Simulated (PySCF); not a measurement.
**Geometry relaxation of C₂HFO (part 3 of 4)**

The same run, continued: C₂HFO; HF/def2-SVP, RHF (PySCF 2.14.0). The geometry: force field.

Geometry of the input (Å):
```
F  -0.6359  -0.8019  1.5936
C  -0.2372  -0.3749  0.4164
C  0.2142  0.4945  -0.4103
O  0.0964  -0.7788  -0.8446
H  0.6124  1.3875  -0.7966
```

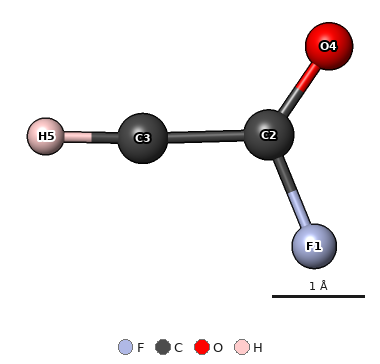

*The geometry at step 15 of the log (ball-and-stick view, seen on its broad side; atoms are numbered from 1 in the order of the input).*

### Log, continued
```
Geometry optimization cycle 27
Cartesian coordinates (Angstrom)
 Atom        New coordinates             dX        dY        dZ
   F  -0.338059  -0.516207   1.345126    0.005901  0.009302 -0.002293
   C  -0.171965  -0.450841   0.045046    0.002213  0.001996 -0.003501
   C  -0.193735   0.939568  -0.390212   -0.007035  0.001507  0.000230
   O  -0.071239  -1.385498  -0.641579    0.001267  0.002140 -0.006183
   H   0.824898   1.339378  -0.399881   -0.002346 -0.014945  0.011747
converged SCF energy = -250.286589498474
--------------- DFRHF_Scanner gradients ---------------
         x                y                z
0 F     0.0000412451     0.0010537992    -0.0000400746
1 C    -0.0006381549    -0.0004738754     0.0006697056
2 C     0.0002035175    -0.0003364094     0.0006968484
3 O     0.0004078734    -0.0003159645    -0.0011395519
4 H    -0.0000144810     0.0000724501    -0.0001869274
----------------------------------------------
cycle 27: E = -250.286589498  dE = -6.06033e-05  norm(grad) = 0.002107
Step   26 : Displace = 1.091e-02/1.848e-02 (rms/max) Trust = 1.006e-01 (=) Grad = 9.423e-04/1.251e-03 (rms/max) E (change) = -250.2865894985 (-6.060e-05) Quality = 0.903
Hessian Eigenvalues: 4.96026e-02 4.99997e-02 5.00000e-02 ... 6.08822e-01 8.31585e-01 1.22816e+00

Geometry optimization cycle 28
Cartesian coordinates (Angstrom)
 Atom        New coordinates             dX        dY        dZ
   F  -0.339038  -0.524876   1.346411   -0.000979 -0.008669  0.001285
   C  -0.170403  -0.446730   0.047246    0.001562  0.004111  0.002199
   C  -0.194629   0.942904  -0.393464   -0.000894  0.003336 -0.003251
   O  -0.072386  -1.381094  -0.639570   -0.001147  0.004404  0.002009
   H   0.826356   1.336196  -0.402123    0.001458 -0.003182 -0.002242
converged SCF energy = -250.286583913324
--------------- DFRHF_Scanner gradients ---------------
         x                y                z
0 F    -0.0003436683    -0.0012357855     0.0002615017
1 C     0.0013994182     0.0015825152    -0.0008696506
2 C    -0.0003967165     0.0003733285    -0.0004455354
3 O    -0.0004965994    -0.0001879612     0.0009719205
4 H    -0.0001624340    -0.0005320970     0.0000817638
----------------------------------------------
cycle 28: E = -250.286583913  dE = 5.58515e-06  norm(grad) = 0.00299511
Step   27 : Displace = 5.642e-03/8.277e-03 (rms/max) Trust = 1.422e-01 (+) Grad = 1.339e-03/2.285e-03 (rms/max) E (change) = -250.2865839133 (+5.585e-06) Quality = -0.323
Hessian Eigenvalues: 4.91762e-02 4.99998e-02 5.00000e-02 ... 6.08754e-01 8.37155e-01 1.23336e+00

Geometry optimization cycle 29
Cartesian coordinates (Angstrom)
 Atom        New coordinates             dX        dY        dZ
   F  -0.337662  -0.520847   1.345701    0.001375  0.004029 -0.000709
   C  -0.171469  -0.448906   0.046052   -0.001066 -0.002176 -0.001193
   C  -0.194255   0.941403  -0.392305    0.000374 -0.001502  0.001159
   O  -0.072432  -1.383390  -0.640520   -0.000046 -0.002296 -0.000950
   H   0.825718   1.338141  -0.400429   -0.000638  0.001945  0.001694
converged SCF energy = -250.28659720251
--------------- DFRHF_Scanner gradients ---------------
         x                y                z
0 F    -0.0000854527    -0.0001663390     0.0000149573
1 C     0.0002614396     0.0001920795    -0.0001187186
2 C    -0.0001641930     0.0001554450     0.0000000281
3 O    -0.0000450168    -0.0000394818     0.0001388992
4 H     0.0000332228    -0.0001417037    -0.0000351660
----------------------------------------------
cycle 29: E = -250.286597203  dE = -1.32892e-05  norm(grad) = 0.000500954
Step   28 : Displace = 2.904e-03/4.187e-03 (rms/max) Trust = 2.821e-03 (-) Grad = 2.240e-04/3.455e-04 (rms/max) E (change) = -250.2865972025 (-1.329e-05) Quality = 1.010
Hessian Eigenvalues: 4.91468e-02 4.99998e-02 5.00000e-02 ... 6.08183e-01 8.37607e-01 1.22971e+00

Geometry optimization cycle 30
Cartesian coordinates (Angstrom)
 Atom        New coordinates             dX        dY        dZ
   F  -0.336931  -0.520148   1.345542    0.000731  0.000700 -0.000160
   C  -0.171582  -0.449485   0.045721   -0.000114 -0.000579 -0.000331
   C  -0.193812   0.940765  -0.392241    0.000443 -0.000637  0.000064
   O  -0.073139  -1.384133  -0.640758   -0.000707 -0.000743 -0.000238
   H   0.825364   1.339401  -0.399764   -0.000354  0.001260  0.000665
converged SCF energy = -250.286597870361
--------------- DFRHF_Scanner gradients ---------------
         x                y                z
0 F    -0.0000312850     0.0000146869    -0.0000221691
1 C     0.0000170117     0.0000238291     0.0000224337
2 C    -0.0000003490     0.0000139732     0.0000738865
3 O     0.0000187917    -0.0000369489    -0.0000266806
4 H    -0.0000041694    -0.0000155403    -0.0000474705
----------------------------------------------
cycle 30: E = -250.28659787  dE = -6.67851e-07  norm(grad) = 0.000116806
```

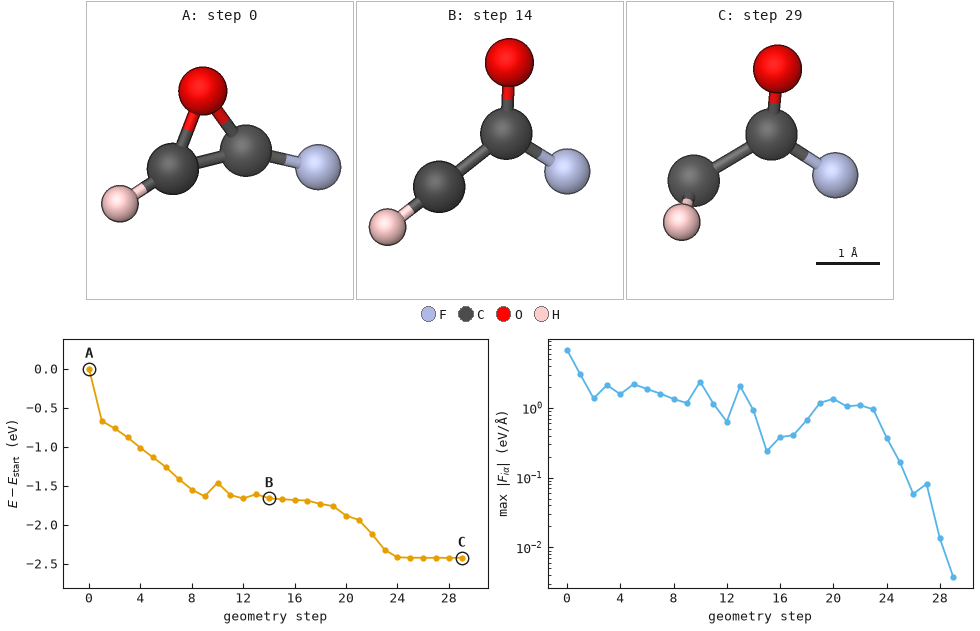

*Frames of the relaxation (ball-and-stick view, seen at a tilt) above the curves, on which the letters mark them (steps are counted from 0).*

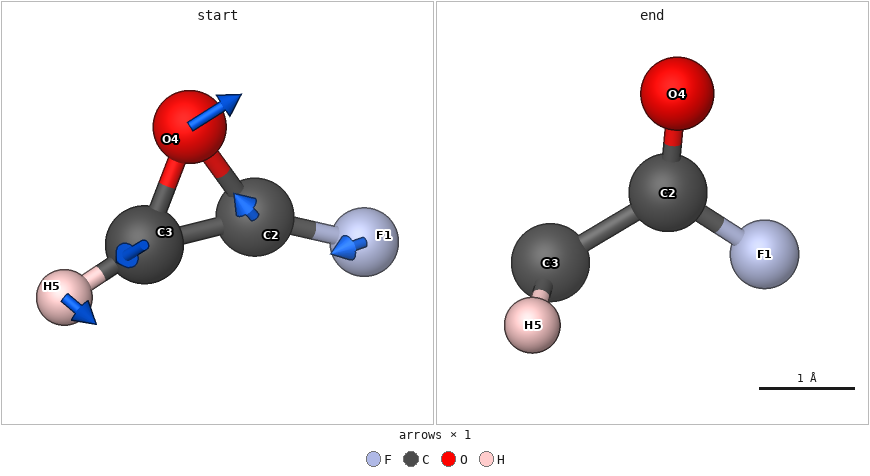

*Before (left) and after (right) the relaxation, at one scale (ball-and-stick view, seen at a tilt). The blue arrows give the displacements, at true length.*

The largest move after the best rigid fit is that of O4, 0.66 Å. Largest moves by element: O 0.66 Å, C 0.61 Å, H 0.46 Å, F 0.46 Å. Among the contacts that change: C3–O4 1.350 → 2.341 Å, C2–O4 1.365 → 1.164 Å, C2–C3 1.282 → 1.458 Å, C3–H5 1.051 → 1.094 Å. Bonds break: C3–O4 (1.35 → 2.34 Å). Among the angles that change: C3–C2–O4 61.2° → 126.2°, C2–C3–H5 161.2° → 109.6°, F1–C2–C3 154.8° → 110.3°. The energy falls by 2.425 eV in 29 geometry steps. Largest force component: 6.8 eV/Å at the start, 0.0038 eV/Å at the end. (Atoms are counted from 1 in the order of the input.)

```
Step   29 : Displace = 1.015e-03/1.419e-03 (rms/max) Trust = 3.990e-03 (+) Grad = 5.224e-05/7.520e-05 (rms/max) E (change) = -250.2865978704 (-6.679e-07) Quality = 1.103
Hessian Eigenvalues: 4.91468e-02 4.99998e-02 5.00000e-02 ... 6.08183e-01 8.37607e-01 1.22971e+00
Converged! =D

converged: True
F          -0.33693123       -0.52014758        1.34554177
C          -0.17158235       -0.44948524        0.04572142
C          -0.19381185        0.94076516       -0.39224097
O          -0.07313888       -1.38413338       -0.64075785
H           0.82536432        1.33940105       -0.39976436
converged SCF energy = -250.28659787048
Final energy -250.28659787048036
```

### Trajectory as extended XYZ (Å, eV, eV/Å), 30 frames, from step=0 to step=29
```
5
Properties=species:S:1:pos:R:3:forces:R:3 step=0 energy=-6808.22015
F    -0.6359   -0.8019    1.5936    0.6756  -0.0825  -2.5940
C    -0.2372   -0.3749    0.4164    0.4693   4.1201   1.5468
C     0.2142    0.4945   -0.4103   -1.2115   2.0926   4.8898
O     0.0964   -0.7788   -0.8446   -0.2352  -6.8139  -3.3927
H     0.6124    1.3875   -0.7966    0.3019   0.6837  -0.4500
5
Properties=species:S:1:pos:R:3:forces:R:3 step=1 energy=-6808.88993
F    -0.6222   -0.8626    1.5037    0.0893   0.7303  -0.3066
C    -0.2263   -0.2779    0.4438   -0.4304  -2.3875   0.5755
C     0.2083    0.5272   -0.3786    0.7788   3.0268  -0.2185
O     0.0637   -0.8692   -0.7843   -0.3023  -1.1848  -0.0246
H     0.6265    1.4089   -0.8262   -0.1354  -0.1848  -0.0258
5
Properties=species:S:1:pos:R:3:forces:R:3 step=2 energy=-6808.98617
F    -0.6178   -0.8432    1.5046   -0.1796   0.1697   0.1912
C    -0.2310   -0.3024    0.4345    0.5586  -0.7580  -1.2627
C     0.2140    0.5394   -0.3716    0.0614   1.3701   0.6471
O     0.0597   -0.8890   -0.7907   -0.3692  -0.6504   0.4909
H     0.6249    1.4216   -0.8182   -0.0712  -0.1314  -0.0666
5
Properties=species:S:1:pos:R:3:forces:R:3 step=3 energy=-6809.09927
F    -0.6193   -0.8161    1.4920   -0.3579  -0.3428   0.6110
C    -0.2149   -0.3370    0.4103    0.9778   0.3796  -2.1314
C     0.2300    0.5644   -0.3473   -0.3107   0.1884   0.8871
O     0.0392   -0.9267   -0.7842   -0.3439  -0.2090   0.7927
H     0.6149    1.4419   -0.8124    0.0347  -0.0162  -0.1594
5
Properties=species:S:1:pos:R:3:forces:R:3 step=4 energy=-6809.23416
F    -0.6312   -0.8006    1.4582   -0.2060  -0.4666   0.7300
C    -0.1719   -0.3789    0.3721    0.4474   1.2415  -1.5761
C     0.2528    0.6189   -0.2996   -0.2188  -0.1016   1.0319
O    -0.0037   -0.9815   -0.7432   -0.1088  -0.7317   0.0290
H     0.6039    1.4685   -0.8290    0.0862   0.0583  -0.2148
5
Properties=species:S:1:pos:R:3:forces:R:3 step=5 energy=-6809.35838
F    -0.6331   -0.8005    1.4176    0.0953   0.0545   0.8129
C    -0.1403   -0.4076    0.3184   -0.5912   1.1120   0.3884
C     0.2648    0.6982   -0.2350    0.2621   1.0673   0.6438
O    -0.0472   -1.0579   -0.6850    0.2053  -2.1961  -1.8940
H     0.6057    1.4943   -0.8574    0.0284  -0.0378   0.0489
5
Properties=species:S:1:pos:R:3:forces:R:3 step=6 energy=-6809.48410
F    -0.6226   -0.7718    1.4326    0.5598   0.4144  -0.6646
C    -0.1441   -0.4196    0.2736   -1.0411  -0.1360   1.5222
C     0.2573    0.7187   -0.2214    0.4326   1.6425   0.1762
O    -0.0537   -1.1179   -0.6892    0.0508  -1.8735  -1.1732
H     0.6129    1.5170   -0.8371   -0.0021  -0.0475   0.1393
5
Properties=species:S:1:pos:R:3:forces:R:3 step=7 energy=-6809.63663
F    -0.5979   -0.7310    1.4281    0.4522   0.4627  -1.0158
C    -0.1565   -0.4331    0.2247   -0.6855  -1.5026   0.8743
C     0.2484    0.7447   -0.2066    0.4527   1.6074  -0.2792
O    -0.0668   -1.2067   -0.6849   -0.1564  -0.5657   0.1555
H     0.6227    1.5526   -0.8028   -0.0630  -0.0018   0.2651
5
Properties=species:S:1:pos:R:3:forces:R:3 step=8 energy=-6809.76912
F    -0.5724   -0.6543    1.4045    0.2472   0.0053  -0.7504
C    -0.1496   -0.4686    0.1689   -0.4517  -1.3470   0.3956
C     0.2464    0.7574   -0.1991    0.4464   1.1627  -0.6864
O    -0.0923   -1.3105   -0.6732   -0.1865   0.0731   0.6981
H     0.6178    1.6023   -0.7426   -0.0554   0.1059   0.3431
5
Properties=species:S:1:pos:R:3:forces:R:3 step=9 energy=-6809.85664
F    -0.5253   -0.5746    1.3628   -0.2239   0.0150  -0.0637
C    -0.1651   -0.5031    0.1016    0.7130  -1.0586  -0.3951
C     0.2482    0.7678   -0.2405   -0.1434  -0.2353  -0.4768
O    -0.1287   -1.4484   -0.6210   -0.3014   1.1753   0.7254
H     0.6209    1.6847   -0.6444   -0.0444   0.1036   0.2102
5
Properties=species:S:1:pos:R:3:forces:R:3 step=10 energy=-6809.68278
F    -0.5521   -0.4803    1.3017    0.5328  -0.4619   0.7204
C    -0.0481   -0.5634    0.0844   -2.3828   0.6451  -1.3802
C     0.2733    0.7584   -0.2562    0.3496  -1.1769  -0.4754
O    -0.1925   -1.5221   -0.5967    1.2835   0.9109   0.8832
H     0.5693    1.7337   -0.5747    0.2169   0.0829   0.2520
5
Properties=species:S:1:pos:R:3:forces:R:3 step=11 energy=-6809.83935
F    -0.5473   -0.5342    1.3350    0.3287  -0.1657   0.2521
C    -0.0971   -0.5343    0.0962   -1.1483   0.1934  -0.5423
C     0.2643    0.7634   -0.2496    0.1192  -0.6602  -0.3851
O    -0.1633   -1.4800   -0.6073    0.5876   0.5557   0.4509
H     0.5933    1.7115   -0.6159    0.1128   0.0767   0.2242
5
Properties=species:S:1:pos:R:3:forces:R:3 step=12 energy=-6809.88391
F    -0.5321   -0.5538    1.3491    0.0750   0.0675   0.0213
C    -0.1333   -0.5202    0.0911   -0.1708   0.5800   0.6377
C     0.2531    0.7590   -0.2616   -0.0588  -0.0626  -0.2429
O    -0.1472   -1.4594   -0.6014    0.0896  -0.6186  -0.5529
H     0.6094    1.7009   -0.6187    0.0650   0.0336   0.1368
5
Properties=species:S:1:pos:R:3:forces:R:3 step=13 energy=-6809.82932
F    -0.5178   -0.5355    1.3588   -0.1362  -0.1032   0.0384
C    -0.1524   -0.5107    0.1062    0.6159  -1.7704  -2.0612
C     0.2469    0.7376   -0.3071   -0.4227   0.2853   0.6407
O    -0.1372   -1.4685   -0.6234   -0.2491   1.6368   1.6606
H     0.6103    1.7035   -0.5759    0.1921  -0.0485  -0.2785
5
Properties=species:S:1:pos:R:3:forces:R:3 step=14 energy=-6809.88123
F    -0.5228   -0.5444    1.3550   -0.0449  -0.0289  -0.0313
C    -0.1458   -0.5150    0.0976    0.2984  -0.9274  -0.8937
C     0.2477    0.7504   -0.2830   -0.2647   0.0602   0.1530
O    -0.1417   -1.4680   -0.6136   -0.1044   0.9170   0.8210
H     0.6125    1.7034   -0.5975    0.1157  -0.0210  -0.0491
5
Properties=species:S:1:pos:R:3:forces:R:3 step=15 energy=-6809.89434
F    -0.5195   -0.5379    1.3495   -0.0291  -0.0371   0.0214
C    -0.1413   -0.5211    0.0884    0.1866  -0.0821  -0.1324
C     0.2419    0.7523   -0.2821   -0.2402   0.1101  -0.0172
O    -0.1456   -1.4713   -0.6051   -0.0472   0.0453   0.1125
H     0.6143    1.7045   -0.5922    0.1299  -0.0363   0.0157
5
Properties=species:S:1:pos:R:3:forces:R:3 step=16 energy=-6809.90265
F    -0.5123   -0.5369    1.3479   -0.0005   0.0192  -0.0301
C    -0.1405   -0.5229    0.0811    0.2035   0.0912   0.2289
C     0.2246    0.7603   -0.2856   -0.3809   0.0411  -0.1573
O    -0.1479   -1.4786   -0.5985   -0.0150  -0.0820  -0.1273
H     0.6260    1.7045   -0.5864    0.1929  -0.0695   0.0858
5
Properties=species:S:1:pos:R:3:forces:R:3 step=17 energy=-6809.91132
F    -0.5147   -0.5327    1.3464    0.1863  -0.0681   0.0406
C    -0.1200   -0.5266    0.0870   -0.3478   0.0571  -0.0275
C     0.2065    0.7623   -0.2913   -0.4078   0.1825  -0.1645
O    -0.1533   -1.4760   -0.6028    0.2291  -0.0710   0.0515
H     0.6315    1.6993   -0.5807    0.3403  -0.1006   0.1000
5
Properties=species:S:1:pos:R:3:forces:R:3 step=18 energy=-6809.95377
F    -0.5005   -0.5333    1.3509    0.1687  -0.0941   0.0117
C    -0.1228   -0.5217    0.0873   -0.2045  -0.3543  -0.1563
C     0.1669    0.7698   -0.3043   -0.6662   0.4721  -0.2108
O    -0.1483   -1.4712   -0.6073    0.1982   0.1168   0.2549
H     0.6545    1.6828   -0.5681    0.5038  -0.1405   0.1005
5
Properties=species:S:1:pos:R:3:forces:R:3 step=19 energy=-6809.98175
F    -0.4712   -0.5482    1.3600   -0.2188   0.1000  -0.1181
C    -0.1681   -0.5090    0.0776    1.1838  -0.4792   0.2905
C     0.1346    0.7841   -0.3148   -1.1280   0.4675  -0.2676
O    -0.1313   -1.4672   -0.6014   -0.3275   0.1283  -0.0417
H     0.6859    1.6666   -0.5629    0.4905  -0.2166   0.1369
5
Properties=species:S:1:pos:R:3:forces:R:3 step=20 energy=-6810.10278
F    -0.4577   -0.5572    1.3607   -0.1245   0.2034  -0.0646
C    -0.1615   -0.5041    0.0788    1.0473  -0.3587   0.4031
C     0.0769    0.8081   -0.3300   -1.3524   0.5971  -0.3156
O    -0.1277   -1.4583   -0.5990   -0.1851  -0.0385  -0.2445
H     0.7200    1.6379   -0.5521    0.6147  -0.4032   0.2215
5
Properties=species:S:1:pos:R:3:forces:R:3 step=21 energy=-6810.15943
F    -0.4647   -0.5091    1.3391    0.4040  -0.4048   0.3711
C    -0.0894   -0.5218    0.0777   -0.9792  -0.2531  -0.3445
C     0.0331    0.8090   -0.3272   -0.8096   1.0550  -0.6460
O    -0.1455   -1.4664   -0.6143    0.6214  -0.0123   0.3794
H     0.7164    1.6147   -0.5167    0.7634  -0.3848   0.2400
5
Properties=species:S:1:pos:R:3:forces:R:3 step=22 energy=-6810.33494
F    -0.4314   -0.5261    1.3523    0.1589  -0.1821   0.0131
C    -0.1303   -0.4996    0.0709    0.0532  -0.7529  -0.0644
C    -0.0197    0.8354   -0.3443   -1.0963   1.0661  -0.5429
O    -0.1221   -1.4485   -0.6188    0.1807   0.2782   0.3767
H     0.7533    1.5652   -0.5016    0.7035  -0.4093   0.2176
5
Properties=species:S:1:pos:R:3:forces:R:3 step=23 energy=-6810.54120
F    -0.3883   -0.5274    1.3522    0.0682  -0.0595  -0.0508
C    -0.1509   -0.4735    0.0597    0.2237  -0.8468   0.0851
C    -0.1085    0.8804   -0.3667   -0.8241   0.9549  -0.4313
O    -0.0970   -1.4187   -0.6273    0.0494   0.2677   0.2401
H     0.7947    1.4656   -0.4593    0.4827  -0.3162   0.1569
5
Properties=species:S:1:pos:R:3:forces:R:3 step=24 energy=-6810.63825
F    -0.3379   -0.5168    1.3435    0.0792   0.0171  -0.0018
C    -0.1654   -0.4388    0.0445   -0.3755  -0.3347   0.0729
C    -0.2058    0.9458   -0.3921    0.1016   0.0746  -0.0205
O    -0.0651   -1.3712   -0.6451    0.0921   0.0078   0.0007
H     0.8241    1.3073   -0.3922    0.1025   0.2352  -0.0513
5
Properties=species:S:1:pos:R:3:forces:R:3 step=25 energy=-6810.64341
F    -0.3440   -0.5255    1.3474   -0.0312   0.0353   0.0133
C    -0.1742   -0.4528    0.0485    0.1667   0.1480   0.0829
C    -0.1867    0.9381   -0.3904   -0.0393   0.0263  -0.0230
O    -0.0725   -1.3876   -0.6354   -0.0337  -0.0913  -0.1154
H     0.8272    1.3543   -0.4116   -0.0626  -0.1182   0.0422
5
Properties=species:S:1:pos:R:3:forces:R:3 step=26 energy=-6810.64506
F    -0.3381   -0.5162    1.3451   -0.0021  -0.0542   0.0021
C    -0.1720   -0.4508    0.0450    0.0328   0.0244  -0.0344
C    -0.1937    0.9396   -0.3902   -0.0105   0.0173  -0.0358
O    -0.0712   -1.3855   -0.6416   -0.0210   0.0162   0.0586
H     0.8249    1.3394   -0.3999    0.0007  -0.0037   0.0096
5
Properties=species:S:1:pos:R:3:forces:R:3 step=27 energy=-6810.64491
F    -0.3390   -0.5249    1.3464    0.0177   0.0635  -0.0134
C    -0.1704   -0.4467    0.0472   -0.0720  -0.0814   0.0447
C    -0.1946    0.9429   -0.3935    0.0204  -0.0192   0.0229
O    -0.0724   -1.3811   -0.6396    0.0255   0.0097  -0.0500
H     0.8264    1.3362   -0.4021    0.0084   0.0274  -0.0042
5
Properties=species:S:1:pos:R:3:forces:R:3 step=28 energy=-6810.64527
F    -0.3377   -0.5208    1.3457    0.0044   0.0086  -0.0008
C    -0.1715   -0.4489    0.0461   -0.0134  -0.0099   0.0061
C    -0.1943    0.9414   -0.3923    0.0084  -0.0080   0.0000
O    -0.0724   -1.3834   -0.6405    0.0023   0.0020  -0.0071
H     0.8257    1.3381   -0.4004   -0.0017   0.0073   0.0018
5
Properties=species:S:1:pos:R:3:forces:R:3 step=29 energy=-6810.64529
F    -0.3369   -0.5201    1.3455    0.0016  -0.0008   0.0011
C    -0.1716   -0.4495    0.0457   -0.0009  -0.0012  -0.0012
C    -0.1938    0.9408   -0.3922    0.0000  -0.0007  -0.0038
O    -0.0731   -1.3841   -0.6408   -0.0010   0.0019   0.0014
H     0.8254    1.3394   -0.3998    0.0002   0.0008   0.0024
```

Run time: the PySCF run behind this (5 atoms in its input) took 19 s (wall time) on one thread of Arm Neoverse V2. The host was shared with other jobs, which can slow a run.
